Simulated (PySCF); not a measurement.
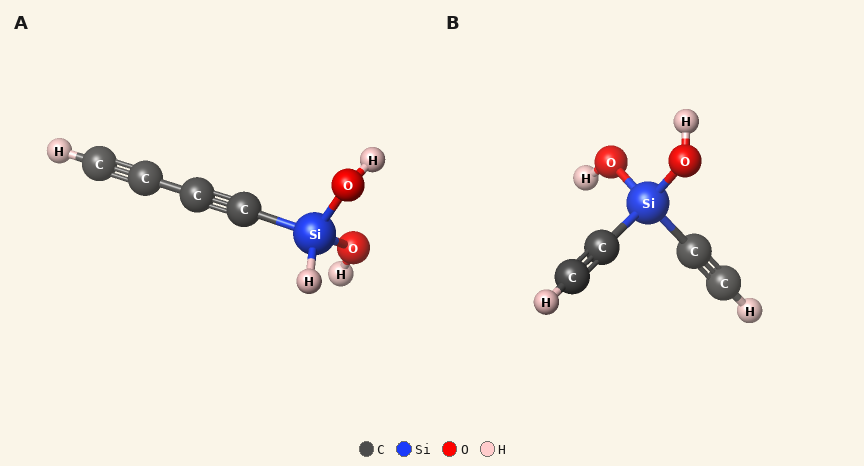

2 stationary structures of one formula. Geometries: GFN2-xTB. Electronic energies: B3LYP/def2-SVPD (PySCF 2.14.0), without zero-point energy. No frequency run is at hand to confirm each as a minimum.

Which is lowest in energy, and by how much?

Answer. B is lowest; A lies 0.062 eV above it. A is `C#CC#C[SiH](O)O`, B is `C#C[Si](O)(O)C#C`.

The geometry is semi-empirical. Around Si such bond lengths and angles can be off by a tenth of an ångström or more and by several degrees, and values that hang on the shape move with them.

Of two timed runs behind this (TDDFT B3LYP/def2-SVPD; inputs of 11 atoms), the shorter took 41 s of wall time and the longer 51 s, on one thread of AMD EPYC. The hosts were shared, so the times are rough.
